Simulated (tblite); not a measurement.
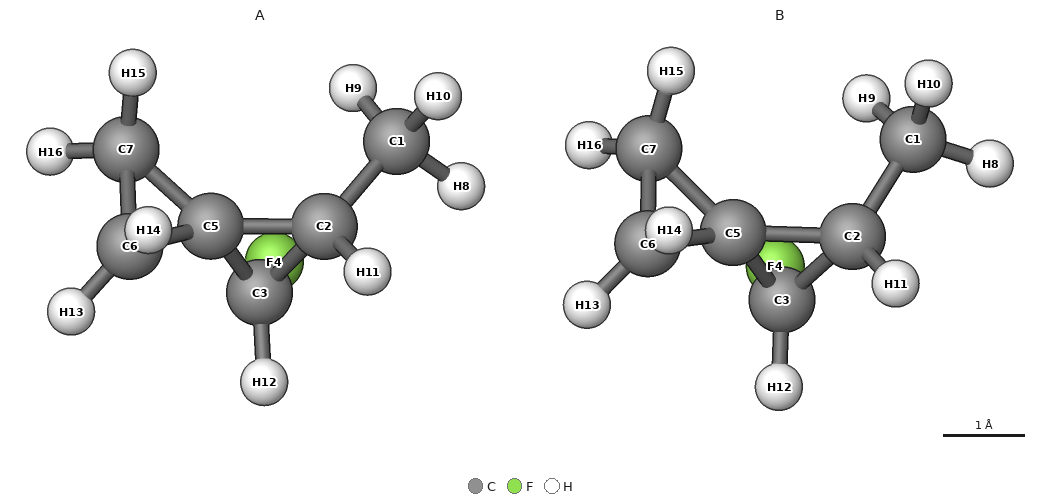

Two geometries of C6H9F, drawn at one scale. One is the start of a relaxation, the other its converged end. The picture is a ball-and-stick view, seen at a tilt.

Computed with GFN2-xTB geometry optimisation, gas phase (tblite 0.8.0). 

Question: Which one is relaxed?

Answer: Structure B is the relaxed one. The atom that moves furthest after the best rigid fit is H10 (0.40 Å). By element the largest moves are H 0.40 Å, F 0.25 Å, C 0.17 Å. Near-neighbour distances that change, for instance: C2–C5 1.411 → 1.487 Å, C5–C7 1.421 → 1.480 Å, C7–H15 1.127 → 1.080 Å, C2–H11 1.130 → 1.085 Å. Bond angles that change, for instance: C6–C7–H15 109.4° → 118.3°, C6–C7–H16 109.5° → 118.4°, C5–C7–H16 126.6° → 118.4°. After 77 geometry steps the energy has fallen by 74.3 kJ/mol.

Cost: the GFN2-xTB geometry optimisation behind this (16 atoms in its input) needed 0.63 s of wall time on one thread of Arm Neoverse N1, with a peak memory of 0.18 GiB. The host was shared with other jobs.
